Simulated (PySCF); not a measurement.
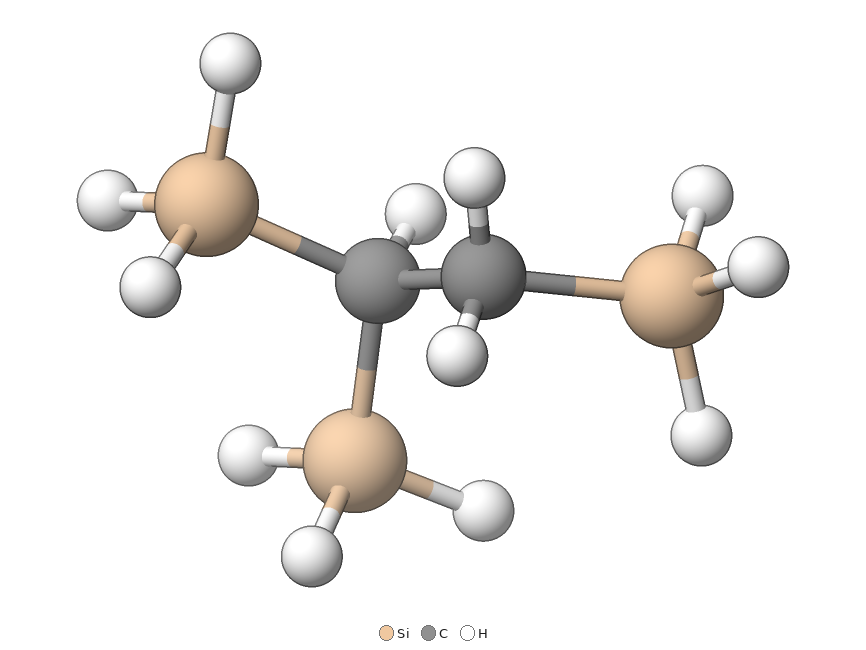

Rendered structure (ball-and-stick style).

The geometry was computed by an optimisation with GFN2-xTB. No frequency run is at hand to confirm it as a minimum.

Description:

The molecule is C2H12Si3. SMILES: `[SiH3]CC([SiH3])[SiH3]`. It has no ring. Among its groups: Si–H bond. This geometry has C1 symmetry. Coordination: 3 Si tetrahedral; 2 C tetrahedral.

The parts below concern this one geometry. Atoms keep their numbers from picture to picture.

**Excitation**

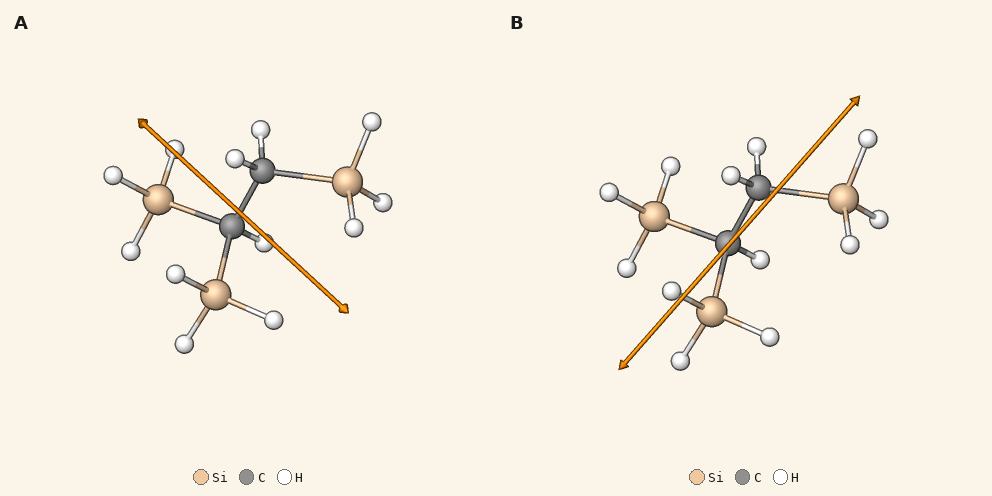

The double arrows show the directions of two transition dipoles from the ground state (lengths mean nothing). No frequency run is at hand to confirm it as a minimum. Level of theory: TDDFT PBE0/def2-SVPD, vertical, gas phase, core orbitals frozen in the response (PySCF 2.14.0).

One belongs to singlet state 2 and one to singlet state 3. Which is which?

Answer. A: state 3, 7.40 eV (168 nm), oscillator strength 0.062, mainly HOMO → LUMO+2 (weight 0.72).
B: state 2, 7.31 eV (170 nm), oscillator strength 0.023, mainly HOMO → LUMO+1 (weight 0.75).

**Polarisability**

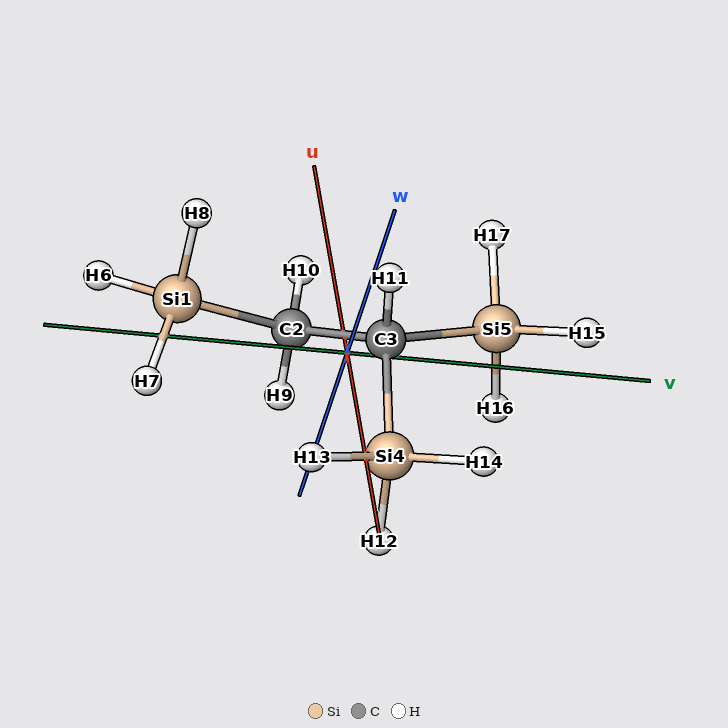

The lines u, v and w are the principal axes of the static dipole polarisability. No frequency run is at hand to confirm it as a minimum. Computed with PBE0/def2-SVPD (PySCF 2.14.0).

Along which axis is the molecule most polarisable, and along which least?

Answer. Most along v (close to the long direction Si1···Si5), least along w.

Give the three principal values.

Answer. u 108.2, v 123.3, w 90.7 bohr³; mean 107.4, anisotropy 28.3 bohr³.

**Charges**

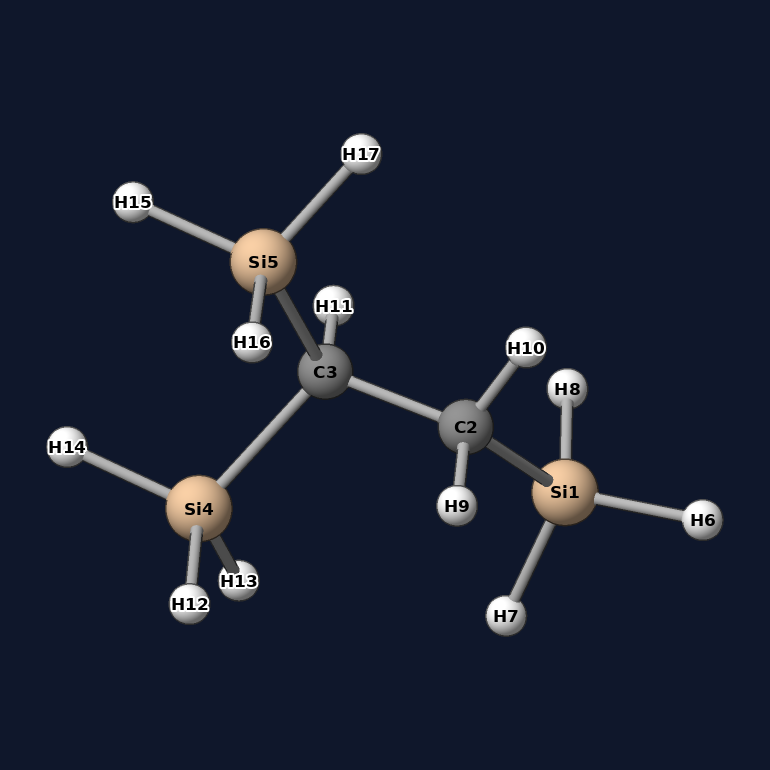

The questions are on Hirshfeld charges. No frequency run is at hand to confirm it as a minimum. Level of theory: PBE0/pcSseg-1, gas phase (PySCF 2.14.0).

Give the Hirshfeld charges atom by atom.

```csv
atom,value (e)
Si1,0.31
C2,−0.15
C3,−0.19
Si4,0.30
Si5,0.31
H6,−0.08
H7,−0.08
H8,−0.08
H9,0.04
H10,0.04
H11,0.04
H12,−0.08
H13,−0.08
H14,−0.08
H15,−0.08
H16,−0.08
H17,−0.08
```

**NMR shielding**

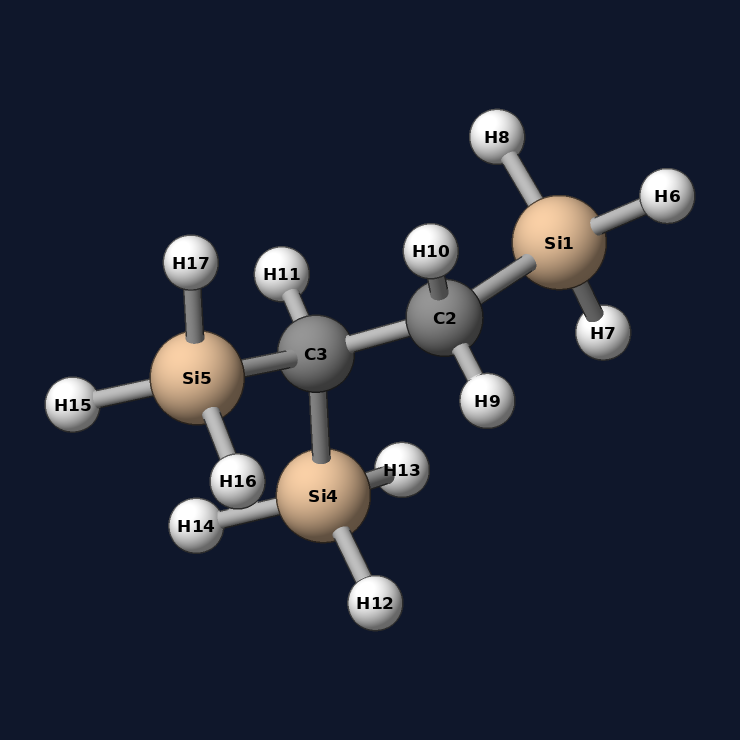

No frequency run is at hand to confirm it as a minimum. Method: GIAO PBE0/pcSseg-1 NMR shielding, non-relativistic, gas phase (PySCF 2.14.0). Principal shieldings σ11 ≤ σ22 ≤ σ33, span Ω = σ33 − σ11, skew κ = 3(σiso − σ22)/Ω.

Give the shielding tensors of the C atoms.

| atom | σ11 | σ22 | σ33 | σiso | Ω | κ |
| --- | --- | --- | --- | --- | --- | --- |
| C2 | 163.4 | 172.9 | 194.7 | 177.0 | 31.3 | 0.39 |
| C3 | 169.3 | 189.8 | 203.4 | 187.5 | 34.1 | −0.20 |

Shieldings and span in ppm.

The geometry is semi-empirical. Around Si such bond lengths and angles can be off by a tenth of an ångström or more and by several degrees, and values that hang on the shape move with them.

Wall time of the runs with 17 atoms in the input: PBE0/pcSseg-1 NMR shielding, 20 s; TDDFT PBE0/def2-SVPD, 27 s. They ran on one thread of Arm Neoverse V1. This isn't a like-for-like benchmark. The hosts were shared, so the times are rough.
